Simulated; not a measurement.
# CaSnAs (element-swapped structure): how the settings move a single-point run

How sensitive is a single-point run of CaSnAs (element-swapped structure) to its settings? A reference run comes first, then four runs with altered input.

Method: reference: DFT PBE, plane waves, PAW, scalar-relativistic, no spin polarisation.

### 1 The structure to begin with

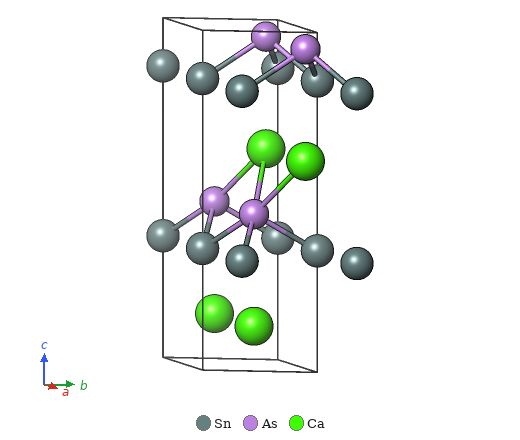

The starting structure, seen slightly off an axis (tin teal, arsenic purple, calcium green). 2×1×1 cells are drawn. Atoms on the faces are drawn again on the opposite ones.

As a file:

```
CELL_PARAMETERS angstrom
2.03182 3.51921 0.00000
-2.03182 3.51921 0.00000
0.00000 0.00000 11.90854
ATOMIC_POSITIONS crystal
Sn 0.00000 0.00000 0.35787
Sn 0.00000 0.00000 0.85787
As 0.33333 0.33333 0.47370
As 0.66667 0.66667 0.97370
Ca 0.66667 0.66667 0.64370
Ca 0.33333 0.33333 0.14370
```

### 2 Baseline

The input, input.yaml:

```yaml
crystal:
  lattice:
    - [2.031819, 3.519212, 0.0]
    - [-2.031819, 3.519212, 0.0]
    - [0.0, 0.0, 11.908535]
  atoms:
    - { symbol: Sn, position: [0.0, 0.0, 0.35787] }
    - { symbol: Sn, position: [0.0, 0.0, 0.85787] }
    - { symbol: As, position: [0.33333, 0.33334, 0.4737] }
    - { symbol: As, position: [0.66667, 0.66666, 0.9737] }
    - { symbol: Ca, position: [0.66667, 0.66666, 0.6437] }
    - { symbol: Ca, position: [0.33333, 0.33334, 0.1437] }
  symmetry: { tolerance: 0.0003 }
kpoints:
  mp_grid: { grid: [5, 5, 2], shift: [0, 0, 0] }
magnetization:
  spin_polarized: false
scf:
  occupations: { method: fermi_dirac }
hamiltonian:
  pseudopotentials: { kind: paw }
  xc: pbe
basis:
  ecutwfc: 420
output:
  forces: true
  stress: true
  eigenvalues: true
  write_density: true
  write_potential: true
  elf: true
  volumetric_format: npy
```

Command:

```console
dft run input.yaml --threads 1 --pin off --max-ram 2560MiB --backend cpu --events-out ev --progress --plain --runs-dir out
```

Output, shortened:

```text
Warning: the atoms were moved onto the symmetric positions of the space group found under crystal.symmetry.tolerance 3.0e-4 (fractional; no operation is sought that the atoms, as they stand in a round, miss by more than twice it, and no atom is moved by as much as it), and the run uses [...]
Warning: RAYON_NUM_THREADS=1 ignored (pool sized by the plan → 1); use --threads N
[...]
Pseudopotentials: kind: paw
Pseudopotential: Sn, paw, valence charge 14, recommended cutoff 420 eV (normal), Sn.paw
Pseudopotential: As, paw, valence charge 15, recommended cutoff 420 eV (normal), As.paw
Pseudopotential: Ca, paw, valence charge 10, recommended cutoff 420 eV (normal), Ca.paw
Functional definition: PBE
[...]
Crystal: 6 atoms, lattice volume = 170.302 Å³
Basis set: ecut = 420 eV, 3327 PW (Γ), exchange–correlation on 60×60×160 points (8 copies of the dense FFT grid, shifted against one another)
Bands: 47, of which v1, the nominal top of the filled ones, is band 39 counted from 1 (38 counted from 0)
Symmetry: 12 space group operations
Space group: P63mc (ITA 186), of the structure as read, at distance tolerance 1.7e-3 Å
k-points: 10 of 50
[...]
SCF iter   1: F=—  HF=-25397.117644 eV  |F-HF|=—  |Δ(HF+E_count)|=         —  Δρ=3.31e-3  dr2=5.03e-2  ethr=1.77e-3  ⟨swp⟩=11.5  Hψ=2304  notcnv=0
[...]
SCF iter   8: F=-25397.111202 eV  HF=-25397.111202 eV  |F-HF|=2.60e-8  |Δ(HF+E_count)|=   4.10e-8  Δρ=5.21e-6  dr2=6.62e-8  ethr=1.28e-10  ⟨swp⟩=9.9  Hψ=3454  notcnv=0
[...]
SCF converged after 8 iterations
Free energy (F): -25397.111202 eV
[...]
E sigma→0 (E₀):  -25397.033392 eV
Entropy (-TS):   -0.155620 eV (-25.937 meV/atom)
Fermi energy:    9.069662 eV
[...]
--- Forces (eV/Å), atoms counted from 1 ---
  atom   1  Sn    -0.00000000    -0.00000000    -0.80100839
  atom   2  Sn     0.00000000     0.00000000    -0.80100839
  atom   3  As    -0.00000000     0.00000000     0.71620069
  atom   4  As     0.00000000    -0.00000000     0.71620069
  atom   5  Ca     0.00000000    -0.00000000     0.08489487
  atom   6  Ca    -0.00000000     0.00000000     0.08489487
[...]
--- Stress (GPa, compression-positive) ---
        1.434182       0.000000       0.000000
        0.000000       1.434182      -0.000000
        0.000000       0.000000      -0.583682
  P = ⅓ Tr σ = 0.7616 GPa (7.616 kbar)
--- Band table (eV; the first three rows and the last of 10) ---
[...]
```

Run time: 3.8 s. Hardware: 1 thread of AMD EPYC 9R45 (Zen 5), shared host; peak memory 0.47 GiB.

### 3 Changing settings: symmetry.detect false, accuracy high, tolerance left out

Edit input.yaml of step 2 so:

```diff
@@ -12,3 +12,3 @@
     - { symbol: Ca, position: [0.33333, 0.33334, 0.1437] }
-  symmetry: { tolerance: 0.0003 }
+  symmetry: { detect: false }
 kpoints:
@@ -32 +32,2 @@
   volumetric_format: npy
+accuracy: high
```

Command:

```console
dft run input.yaml --threads 1 --pin off --max-ram 2560MiB --backend cpu --events-out ev --progress --plain --runs-dir out
```

Output, shortened:

```text
Warning: RAYON_NUM_THREADS=1 ignored (pool sized by the plan → 1); use --threads N
[...]
[... 5 set-up lines as earlier in the session ...]
[...]
Crystal: 6 atoms, lattice volume = 170.302 Å³
Basis set: ecut = 420 eV, 3327 PW (Γ), exchange–correlation on 64×64×180 points (8 copies of the dense FFT grid, shifted against one another)
Bands: 47, of which v1, the nominal top of the filled ones, is band 39 counted from 1 (38 counted from 0)
Symmetry: 1 space group operations
k-points: 26 of 50 (time reversal used)
[...]
SCF iter   1: F=—  HF=-25397.117724 eV  |F-HF|=—  |Δ(HF+E_count)|=         —  Δρ=3.31e-3  dr2=5.04e-2  ethr=1.77e-3  ⟨swp⟩=11.1  Hψ=5887  notcnv=0
[...]
SCF iter  11: F=-25397.111202 eV  HF=-25397.111202 eV  |F-HF|=7.28e-12  |Δ(HF+E_count)|=  1.96e-10  Δρ=1.39e-7  dr2=4.58e-11  ethr=1.00e-12  ⟨swp⟩=7.3  Hψ=5738  notcnv=0
[...]
SCF converged after 11 iterations
Free energy (F): -25397.111202 eV
[...]
E sigma→0 (E₀):  -25397.033391 eV
Entropy (-TS):   -0.155623 eV (-25.937 meV/atom)
Fermi energy:    9.069675 eV
[...]
--- Forces (eV/Å), atoms counted from 1 ---
  atom   1  Sn    -0.00008473     0.00004630    -0.80102847
  atom   2  Sn     0.00008474    -0.00004628    -0.80102812
  atom   3  As     0.00010011    -0.00005583     0.71624592
  atom   4  As    -0.00010013     0.00005582     0.71624573
  atom   5  Ca    -0.00003130     0.00001803     0.08478176
  atom   6  Ca     0.00003127    -0.00001793     0.08478242
[...]
--- Stress (GPa, compression-positive) ---
        1.434309      -0.000162      -0.000000
       -0.000162       1.434141      -0.000000
       -0.000000      -0.000000      -0.583723
  P = ⅓ Tr σ = 0.7616 GPa (7.616 kbar)
--- Band table (eV; the first three rows and the last of 26) ---
[...]
```

It took 11 s on 1 thread of AMD EPYC 9R45 (Zen 5), shared host; peak memory 0.55 GiB.

The changed input (use of symmetry and accuracy level) leaves the energy the same to the digits printed. Cost: 11 SCF cycles against 8, 11 s against 3.8 s.

### 4 Changed: symmetry.detect false, tolerance left out

Edit input.yaml of step 2 so:

```diff
@@ -12,3 +12,3 @@
     - { symbol: Ca, position: [0.33333, 0.33334, 0.1437] }
-  symmetry: { tolerance: 0.0003 }
+  symmetry: { detect: false }
 kpoints:
@@ -28,5 +28 @@
   eigenvalues: true
-  write_density: true
-  write_potential: true
-  elf: true
-  volumetric_format: npy
```

Command:

```console
dft run input.yaml --threads 1 --pin off --max-ram 2560MiB --backend cpu --events-out ev --progress --plain --runs-dir out
```

Output, shortened:

```text
Warning: RAYON_NUM_THREADS=1 ignored (pool sized by the plan → 1); use --threads N
[...]
[... 5 set-up lines as earlier in the session ...]
[...]
Crystal: 6 atoms, lattice volume = 170.302 Å³
Basis set: ecut = 420 eV, 3327 PW (Γ), exchange–correlation on 60×60×160 points (8 copies of the dense FFT grid, shifted against one another)
Bands: 47, of which v1, the nominal top of the filled ones, is band 39 counted from 1 (38 counted from 0)
[... 1 set-up line as earlier in the session ...]
k-points: 26 of 50 (time reversal used)
[...]
SCF iter   1: F=—  HF=-25397.117700 eV  |F-HF|=—  |Δ(HF+E_count)|=         —  Δρ=3.31e-3  dr2=5.04e-2  ethr=1.77e-3  ⟨swp⟩=11.1  Hψ=5884  notcnv=0
[...]
SCF iter   8: F=-25397.111202 eV  HF=-25397.111202 eV  |F-HF|=2.55e-8  |Δ(HF+E_count)|=   3.90e-8  Δρ=5.21e-6  dr2=6.66e-8  ethr=1.28e-10  ⟨swp⟩=7.3  Hψ=5447  notcnv=0
[...]
SCF converged after 8 iterations
Free energy (F): -25397.111202 eV
[...]
E sigma→0 (E₀):  -25397.033392 eV
Entropy (-TS):   -0.155620 eV (-25.937 meV/atom)
Fermi energy:    9.069662 eV
[...]
--- Forces (eV/Å), atoms counted from 1 ---
  atom   1  Sn    -0.00008487     0.00004612    -0.80100860
  atom   2  Sn     0.00008482    -0.00004608    -0.80100424
  atom   3  As     0.00009961    -0.00005642     0.71620056
  atom   4  As    -0.00010034     0.00005593     0.71619097
  atom   5  Ca    -0.00003070     0.00001758     0.08488964
  atom   6  Ca     0.00003211    -0.00001742     0.08490501
[...]
--- Stress (GPa, compression-positive) ---
        1.434261      -0.000163      -0.000000
       -0.000163       1.434095      -0.000001
       -0.000000      -0.000001      -0.583684
  P = ⅓ Tr σ = 0.7616 GPa (7.616 kbar)
--- Band table (eV; the first three rows and the last of 26) ---
[...]
```

Wall time 8.6 s (1 thread of AMD EPYC 9R45 (Zen 5), shared host); peak memory 0.54 GiB.

Energy and cycle count are those of the reference, so the change (use of symmetry) left the result and the number of cycles as they were.

### 5 Changed: scf.algorithm density_mixing

Edit input.yaml of step 2 so:

```diff
@@ -19,2 +19,3 @@
   occupations: { method: fermi_dirac }
+  algorithm: density_mixing
 hamiltonian:
@@ -28,5 +29 @@
   eigenvalues: true
-  write_density: true
-  write_potential: true
-  elf: true
-  volumetric_format: npy
```

Command:

```console
dft run input.yaml --threads 1 --pin off --max-ram 2560MiB --backend cpu --events-out ev --progress --plain --runs-dir out
```

Output, shortened:

```text
Warning: the atoms were moved onto the symmetric positions of the space group found under crystal.symmetry.tolerance 3.0e-4 (fractional; no operation is sought that the atoms, as they stand in a round, miss by more than twice it, and no atom is moved by as much as it), and the run uses [...]
Warning: RAYON_NUM_THREADS=1 ignored (pool sized by the plan → 1); use --threads N
[...]
[... 5 set-up lines as earlier in the session ...]
[...]
Crystal: 6 atoms, lattice volume = 170.302 Å³
Basis set: ecut = 420 eV, 3327 PW (Γ), exchange–correlation on 60×60×160 points (8 copies of the dense FFT grid, shifted against one another)
Bands: 47, of which v1, the nominal top of the filled ones, is band 39 counted from 1 (38 counted from 0)
[... 1 set-up line as earlier in the session ...]
[...]
k-points: 10 of 50
[...]
SCF iter   1: F=—  HF=-25397.117644 eV  |F-HF|=—  |Δ(HF+E_count)|=         —  Δρ=3.31e-3  dr2=5.03e-2  ethr=1.77e-3  ⟨swp⟩=11.5  Hψ=2304  notcnv=0
[...]
SCF iter   8: F=-25397.111202 eV  HF=-25397.111202 eV  |F-HF|=2.60e-8  |Δ(HF+E_count)|=   4.09e-8  Δρ=5.21e-6  dr2=6.62e-8  ethr=1.28e-10  ⟨swp⟩=5.8  Hψ=2076  notcnv=0
[...]
SCF converged after 8 iterations
Free energy (F): -25397.111202 eV
[...]
E sigma→0 (E₀):  -25397.033392 eV
Entropy (-TS):   -0.155620 eV (-25.937 meV/atom)
Fermi energy:    9.069662 eV
[...]
--- Forces (eV/Å), atoms counted from 1 ---
  atom   1  Sn     0.00000000    -0.00000000    -0.80100696
  atom   2  Sn     0.00000000     0.00000000    -0.80100696
  atom   3  As    -0.00000000     0.00000000     0.71619672
  atom   4  As     0.00000000    -0.00000000     0.71619672
  atom   5  Ca    -0.00000000     0.00000000     0.08489574
  atom   6  Ca     0.00000000    -0.00000000     0.08489574
[...]
--- Stress (GPa, compression-positive) ---
        1.434179       0.000000       0.000000
        0.000000       1.434179       0.000000
        0.000000       0.000000      -0.583683
  P = ⅓ Tr σ = 0.7616 GPa (7.616 kbar)
--- Band table (eV; the first three rows and the last of 10) ---
[...]
```

Run time: 3.8 s. Hardware: 1 thread of AMD EPYC 9R45 (Zen 5), shared host; peak memory 0.47 GiB.

Energy and cycle count are those of the reference, so the change (solver) left the result and the number of cycles as they were.

### 6 Variant: mp_grid.grid [2, 2, 1], preconditioner ldos

Edit input.yaml of step 2 so:

```diff
@@ -14,3 +14,3 @@
 kpoints:
-  mp_grid: { grid: [5, 5, 2], shift: [0, 0, 0] }
+  mp_grid: { grid: [2, 2, 1], shift: [0, 0, 0] }
 magnetization:
@@ -19,2 +19,3 @@
   occupations: { method: fermi_dirac }
+  mixing: { preconditioner: ldos }
 hamiltonian:
@@ -28,5 +29 @@
   eigenvalues: true
-  write_density: true
-  write_potential: true
-  elf: true
-  volumetric_format: npy
```

Command:

```console
dft run input.yaml --threads 1 --pin off --max-ram 2560MiB --backend cpu --events-out ev --progress --plain --runs-dir out
```

Output, shortened:

```text
Warning: the atoms were moved onto the symmetric positions of the space group found under crystal.symmetry.tolerance 3.0e-4 (fractional; no operation is sought that the atoms, as they stand in a round, miss by more than twice it, and no atom is moved by as much as it), and the run uses [...]
Warning: RAYON_NUM_THREADS=1 ignored (pool sized by the plan → 1); use --threads N
[...]
[... 5 set-up lines as earlier in the session ...]
[...]
Crystal: 6 atoms, lattice volume = 170.302 Å³
Basis set: ecut = 420 eV, 3327 PW (Γ), exchange–correlation on 60×60×160 points (8 copies of the dense FFT grid, shifted against one another)
Bands: 47, of which v1, the nominal top of the filled ones, is band 39 counted from 1 (38 counted from 0)
[... 2 set-up lines as earlier in the session ...]
k-points: 2 of 4
[...]
SCF iter   1: F=—  HF=-25395.845201 eV  |F-HF|=—  |Δ(HF+E_count)|=         —  Δρ=8.37e-3  dr2=2.09e-1  ethr=1.77e-3  ⟨swp⟩=13.5  Hψ=474  notcnv=0
[...]
SCF iter   8: F=-25395.801038 eV  HF=-25395.801038 eV  |F-HF|=2.20e-8  |Δ(HF+E_count)|=   2.19e-7  Δρ=4.79e-6  dr2=7.39e-8  ethr=1.28e-10  ⟨swp⟩=8.0  Hψ=414  notcnv=0
[...]
SCF converged after 8 iterations
Free energy (F): -25395.801038 eV
[...]
E sigma→0 (E₀):  -25395.751639 eV
Entropy (-TS):   -0.098797 eV (-16.466 meV/atom)
Fermi energy:    8.721389 eV
[...]
--- Forces (eV/Å), atoms counted from 1 ---
  atom   1  Sn     0.00000000    -0.00000000    -0.55500614
  atom   2  Sn    -0.00000000     0.00000000    -0.55500614
  atom   3  As    -0.00000000    -0.00000000     0.93645228
  atom   4  As     0.00000000     0.00000000     0.93645228
  atom   5  Ca     0.00000000    -0.00000000    -0.38138706
  atom   6  Ca     0.00000000    -0.00000000    -0.38138706
[...]
--- Stress (GPa, compression-positive) ---
        6.111846      -0.000000       0.000000
       -0.000000       6.111846       0.000000
        0.000000       0.000000      -0.651696
  P = ⅓ Tr σ = 3.8573 GPa (38.573 kbar)
--- Band table (eV) ---
[...]
```

Run time: 0.89 s. Hardware: 1 thread of AMD EPYC 9R45 (Zen 5), shared host; peak memory 0.44 GiB.

Changing the k-point mesh and mixing moves the energy by +218.4 meV/atom, and the pressure goes from 0.8 to 3.9 GPa, a gap of 0.47 eV opens on the mesh and the largest force goes from 0.80 to 0.94 eV/Å. Sampling errors of the energy have no fixed sign. Of the settings changed, the mesh is the one that moves energies this far. A gap read on a mesh depends on which points the mesh holds, and a coarse mesh shifts the density too. These settings are too coarse to quote as the system's properties.

### 7 All runs together

```tsv
run	ending	energy change	pressure (GPa)	gap (eV)	force (eV/Å)	cycles	time
reference	converged	0	0.8	0.00	0.80	8	3.8 s
1: symmetry.detect false, accuracy high, tolerance left out	converged	0.0 meV/atom	0.8	0.00	0.80	11	11 s
2: symmetry.detect false, tolerance left out	converged	0.0 meV/atom	0.8	0.00	0.80	8	8.6 s
3: scf.algorithm density_mixing	converged	0.0 meV/atom	0.8	0.00	0.80	8	3.8 s
4: mp_grid.grid [2, 2, 1], preconditioner ldos	converged	+218.4 meV/atom	3.9	0.47	0.94	8	0.89 s
```

Times don't compare one to one where runs were asked for different outputs or read a saved state (see the inputs); cycles may leave out searches for a lower state.

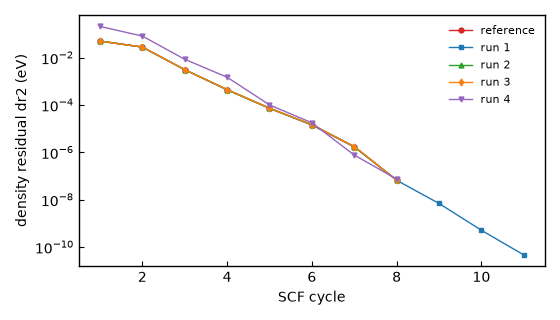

Residual by cycle in the longest SCF loop of each run; runs are numbered as in the table.

What this shows: Of the converged runs whose energies compare with the reference's, «mp_grid.grid [2, 2, 1], preconditioner ldos» moves the energy most (+218.4 meV/atom).

Caveats on the reference run: its mesh is coarse for a cell with so small a gap or none; the structure is made up and not relaxed.
